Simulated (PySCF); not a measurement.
| atom | x (Å) | y (Å) | z (Å) |
| --- | --- | --- | --- |
| B | -1.3155 | 2.0353 | -0.7047 |
| N | -1.0889 | 0.7050 | -0.3335 |
| Si | -2.3459 | -0.5052 | -0.2040 |
| C | -1.1437 | -1.9155 | 0.2649 |
| N | 0.1477 | -1.2592 | 0.2856 |
| B | 0.2210 | 0.1060 | -0.0054 |
| N | 1.4349 | 0.8381 | 0.0280 |
| Si | 3.0332 | 0.3140 | 0.3987 |
| H | -0.4296 | 2.8031 | -0.7937 |
| H | -2.4146 | 2.3811 | -0.9326 |
| H | -3.2949 | -0.1892 | 0.8700 |
| H | -3.0154 | -0.7327 | -1.4892 |
| H | -1.3665 | -2.3560 | 1.2432 |
| H | -1.1471 | -2.7387 | -0.4586 |
| H | 0.9393 | -1.8329 | 0.5249 |
| H | 1.3297 | 1.8096 | -0.2164 |
| H | 3.8362 | 1.5337 | 0.4973 |
| H | 3.0454 | -0.4201 | 1.6710 |
| H | 3.5647 | -0.5669 | -0.6531 |

Geometry: GFN2-xTB.

Theory: PBE0/pcSseg-1, SCF density, gas phase, non-relativistic (PySCF).

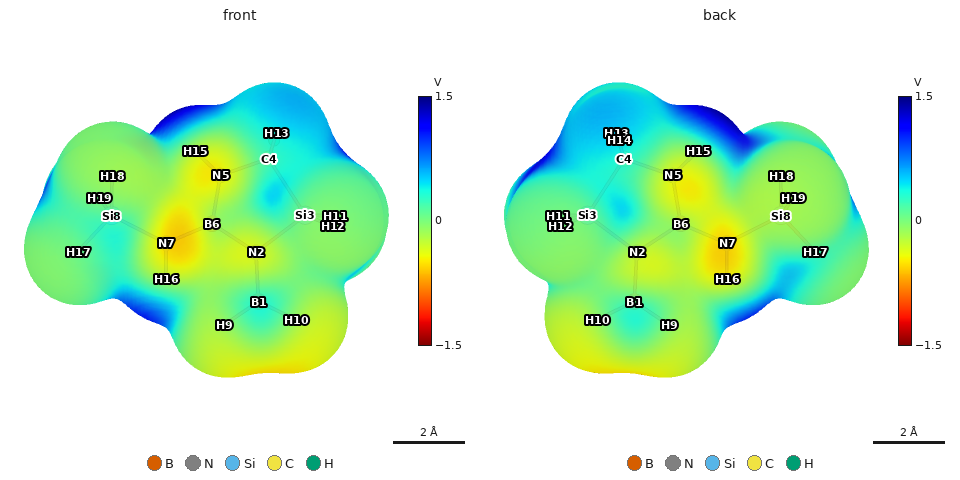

CH11B2N3Si2 (SMILES BN1[SiH2]CNB1N[SiH3]). The molecular electrostatic potential painted on the density surface at 0.001 e/bohr³, seen from the front and from behind; red is negative and blue positive.

Which sites attract a positive test charge, and which a negative one?

A positive charge is drawn to the negative regions and a negative charge to the positive ones. The most negative region (about −0.5 V) lies over N7, the most positive (about +1.3 V) over H15.

What dipole moment does the calculation give?

Its dipole moment is 1.83 D.

The PBE0/pcSseg-1 NMR shielding run behind this (19 atoms in its input) took 32 s (wall time) on one thread of Intel Xeon 6975P-C, with a peak memory of 0.93 GiB. The host was shared with other jobs.
